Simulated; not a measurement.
Consider CH2ClGa···CH4.

```csv
atom,x (Å),y (Å),z (Å)
Ga,-0.9035,0.2427,-1.2985
C,1.0690,0.5970,1.1386
C,-1.2346,-1.4976,-0.8917
H,0.1356,0.0399,1.2506
Cl,-1.1553,2.3399,-1.3064
H,1.7605,0.2590,1.9101
H,1.5265,0.4035,0.1651
H,0.8822,1.6638,1.2502
H,-0.3519,-2.0147,-0.5146
H,-1.7285,-2.0337,-1.7032
```

The product side of a reaction path; geometry: PBE0-D4/def2-TZVP.

Computed with RKS PBE0-D4/def2-TZVPP.

Q: Predict the electron density and electron localisation function between the atoms.

A: C2···Ga1 (3.16 Å): the density falls to about 0.06 e/Å³ on the way; the ELF dips to about 0.05 between them.
Ga–Cl (2.11 Å): ρ is about 0.77 e/Å³ halfway; the ELF peaks at about 0.80 in the valence shell of Cl, 0.9 Å from its nucleus, and is about 0.55 at the midpoint.
C–H (1.09 Å): the density is about 2 e/Å³ at the midpoint; the ELF climbs to about 1 towards the hydrogen, as it does in any bond to H: an ordinary covalent bond to hydrogen.

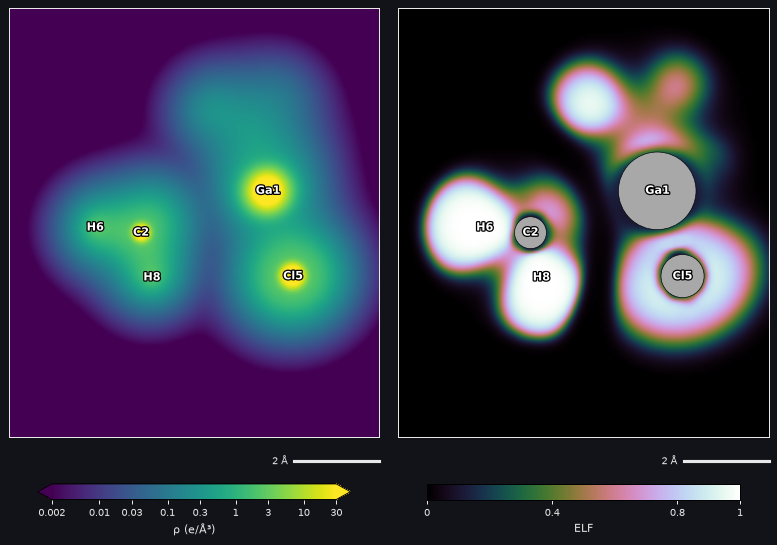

Computed electron density and electron localisation function on the plane of atoms H6, C2 and H8, in this order. Grey discs cover the atomic cores in the ELF map. 

A run of the PBE0-D4/def2-TZVPP calculation behind this (10 atoms in its input) took 3 s of wall time on 4 threads of Arm Neoverse V2. The command was `dft run in.yaml --threads 4 --pin off --events-out ev --progress --plain --max-ram 9574MiB`. The host was shared, and the program was a development build.
